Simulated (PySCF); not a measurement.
```xyz
19

N    -1.3654    1.8463   -1.1779
Si   -1.1572    0.8888    0.2552
Si   -2.7364   -0.8432    0.1786
C     0.5744    0.1505    0.2081
C     1.2571   -0.2237    1.3718
C     2.5205   -0.8042    1.2633
N     3.1308   -1.0241    0.1015
C     2.4872   -0.6692   -1.0077
C     1.2197   -0.0872   -1.0120
H    -0.7603    2.6483   -1.3265
H    -2.3043    2.0499   -1.5028
H    -1.2861    1.6072    1.5699
H    -2.4948   -1.7014   -1.0225
H    -4.1319   -0.3031    0.1007
H    -2.6249   -1.6881    1.4080
H     0.8184   -0.0623    2.3610
H     3.0677   -1.1028    2.1655
H     3.0077   -0.8576   -1.9544
H     0.7376    0.1866   -1.9545
```

Geometry: PBE0-D3(BJ)/def2-SVP.

The calculation used PySCF, PBE0/pcSseg-1, SCF density, gas phase, non-relativistic.

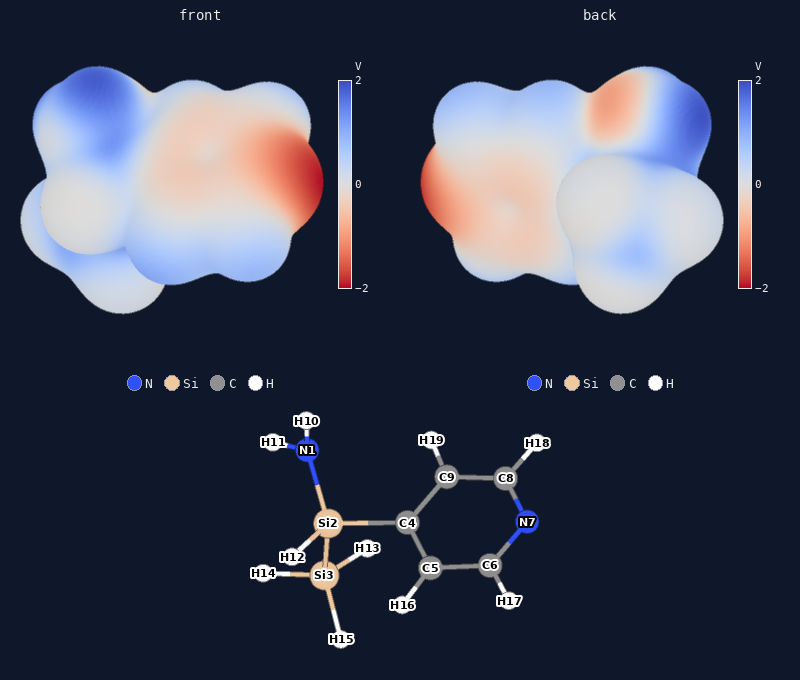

C5H10N2Si2. The molecular electrostatic potential painted on the density surface at 0.002 e/bohr³, seen from the front and from behind; the colour scale runs from red (negative) to blue (positive). The bare structure is drawn below in the same view.

Q: Describe the electrostatic potential map.

A: The most negative region (about −1.9 V, or −44 kcal/mol for a unit charge) lies over N7, the most positive (about +1.8 V, or +42 kcal/mol for a unit charge) over H10 and H11. N7 is a likely acceptor of a hydrogen bond.

Q: How polar is the molecule by this calculation?

A: Its dipole moment is 3.05 D.

The PBE0/pcSseg-1 NMR shielding run behind this (19 atoms in its input) took 90 s of wall time on one thread of Arm Neoverse N1, with a peak memory of 1 GiB. The host was shared with other jobs.
